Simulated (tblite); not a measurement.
Property calculation, with input and output: SiCl5 (charge −1)

System: SiCl5, charge −1.
Method: GFN2-xTB, R-SCC (tblite 0.8.0).

The geometry comes from this level: GFN2-xTB.

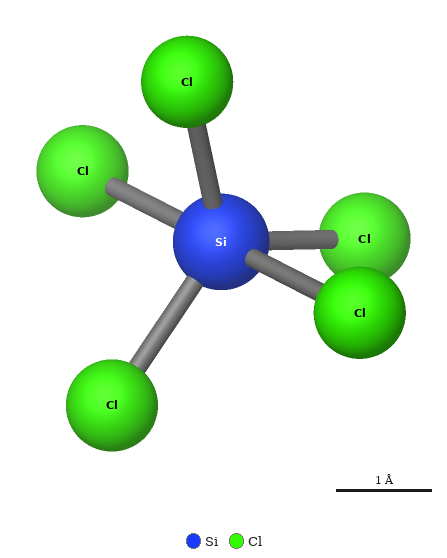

**Figure 1.** The structure as given in the input (ball-and-stick view, seen at a tilt). Bond lengths as drawn: Cl–Si 2.09 to 2.23 Å.

The input (xtb_job.py):
```python
import json
import numpy as np
from tblite.interface import Calculator
from tblite.interface import symbols_to_numbers

symbols = list(map(str, np.loadtxt("geom.xyz", skiprows=2, usecols=0, dtype=str, ndmin=1)))
numbers = np.array(symbols_to_numbers(symbols))
positions = np.loadtxt("geom.xyz", skiprows=2, usecols=(1, 2, 3), ndmin=2) / 0.52917721

calculator = Calculator("GFN2-xTB", numbers, positions, charge=-1, uhf=0)
calculator.add("bond-orders")
calculator.add("molecular-multipoles")
wfn = calculator.singlepoint()

thr = 0.1
print(f"Energy: {wfn.get('energy'):.8f} Eh")
eps = np.atleast_2d(wfn.get("orbital-energies")) * 27.211386
occ = np.atleast_2d(wfn.get("orbital-occupations"))
filled = occ.sum(axis=0) if eps.shape[0] == 1 else occ[0]
homo = np.nonzero(filled > 0.5)[0].max()
print("  MO   occupation   energy/eV")
for i in range(max(0, homo - 4), min(eps.shape[1], homo + 5)):
    print(f"{i + 1:4d} {filled[i]:10.4f} {eps[0, i]:12.4f}")
mu = wfn.get("dipole") * 2.541746
print(f"|mu|: {np.linalg.norm(mu):.4f} D, components " + " ".join(f"{c:.4f}" for c in mu))
q = wfn.get("charges")
print("atom     charge    atomic energy/Eh")
for i, (s, e) in enumerate(zip(symbols, wfn.get("energies"))):
    print(f"{s:<2}{i + 1:<3} {q[i]:9.4f} {e:14.6f}")
bo = wfn.get("bond-orders")
bo = bo[..., 0] if bo.ndim == 3 else bo
print("Bond orders above {}:".format(thr))
for i in range(len(symbols)):
    for k in range(i):
        if bo[i, k] > thr:
            print(f"  {symbols[k]}{k + 1}-{symbols[i]}{i + 1}  {bo[i, k]:.3f}")
print("traceless quadrupole (xx xy yy xz yz zz, e bohr^2):", np.round(wfn.get("quadrupole"), 4))
out = {k: np.asarray(wfn.get(k)).tolist() for k in ("energy", "gradient", "charges", "dipole", "orbital-energies", "orbital-occupations", "bond-orders", "energies", "quadrupole")}
out.update(symbols=symbols, positions=(positions * 0.529177210903).tolist())
json.dump(out, open("results.json", "w"))
```

File geom.xyz:
```
6
start geometry
Si     0.000680    -0.000080     0.000060
Cl    -0.021090    -0.008440     2.227270
Cl     0.020770     0.009700    -2.227090
Cl     2.087150     0.011780     0.018760
Cl    -1.054990     1.799640    -0.002870
Cl    -1.032520    -1.812600    -0.016140
```

Machine: 1 thread of Arm Neoverse V1, 24 GiB of memory available, shared host.

Launch command:
```bash
python xtb_job.py
```

The program's output:
```
------------------------------------------------------------
  cycle        total energy    energy error   density error
------------------------------------------------------------
      1     -24.11354943057  -2.4127736E+01   3.0825169E-01
      2     -24.65263964353  -5.3909021E-01   1.8557081E-01
      3     -24.87816438007  -2.2552474E-01   9.8234446E-02
      4     -24.87596203288   2.2023472E-03   7.6576227E-02
      5     -24.91793435754  -4.1972325E-02   2.8235207E-02
      6     -24.91545765516   2.4767024E-03   2.0878187E-02
      7     -24.91854370172  -3.0860466E-03   7.6315894E-03
      8     -24.91885389990  -3.1019818E-04   2.3014818E-03
      9     -24.91888442681  -3.0526900E-05   1.1206413E-03
     10     -24.91889052924  -6.1024327E-06   6.0258301E-04
     11     -24.91889176426  -1.2350234E-06   4.1650214E-04
     12     -24.91889186571  -1.0145203E-07   3.4491659E-04
     13     -24.91889246152  -5.9580447E-07   3.8300206E-05
     14     -24.91889245404   7.4744584E-09   2.9363162E-05
     15     -24.91889246206  -8.0133766E-09   3.0800171E-07
------------------------------------------------------------

 total:                                   0.010 sec
Energy: -24.91889246 Eh
  MO   occupation   energy/eV
  16     2.0000      -7.7512
  17     2.0000      -7.6624
  18     2.0000      -7.6621
  19     2.0000      -7.6139
  20     2.0000      -7.6131
  21     0.0000      -1.2865
  22     0.0000      -1.2790
  23     0.0000      -0.6062
  24     0.0000       0.4248
|mu|: 0.0057 D, components 0.0055 -0.0015 0.0006
atom     charge    atomic energy/Eh
Si1      0.6813      -1.700570
Cl2     -0.4283      -4.666172
Cl3     -0.4284      -4.666162
Cl4     -0.2748      -4.628670
Cl5     -0.2750      -4.628656
Cl6     -0.2749      -4.628661
Bond orders above 0.1:
  Si1-Cl2  0.738
  Si1-Cl3  0.738
  Si1-Cl4  0.915
  Si1-Cl5  0.915
  Si1-Cl6  0.915
traceless quadrupole (xx xy yy xz yz zz, e bohr^2): [ 4.7847  0.0115  4.7974  0.2711  0.1194 -9.582 ]
```

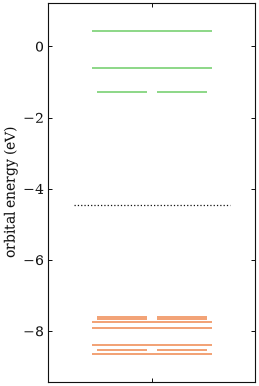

**Figure 2.** Orbital energies near the frontier; the dotted line parts filled from empty levels, and levels within 0.02 eV of each other stand side by side. Highest filled −7.61 eV, lowest empty −1.29 eV, 6.32 eV apart.

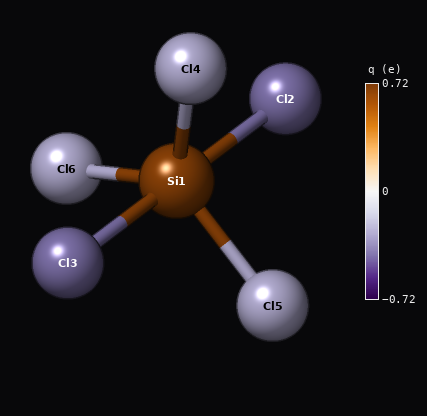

**Figure 3.** Mulliken charges, as the colour of each atom (ball-and-stick view, seen at a tilt; atoms are numbered from 1 in the order of the input). By element: Si +0.68 and Cl −0.43 to −0.27 e.

Key numbers:

| quantity | value |
| --- | --- |
| outcome | converged |
| total energy | −24.918892 hartree |
| basis functions | 54 |
| largest force | 0.006 eV/Å |
| HOMO | −7.61 eV |
| LUMO | −1.29 eV |
| peak memory | 0.041 GiB |

The tblite run behind this (6 atoms in its input) took 0.16 s of wall time on one thread of Arm Neoverse V1. The machine was shared, so the time is rough.
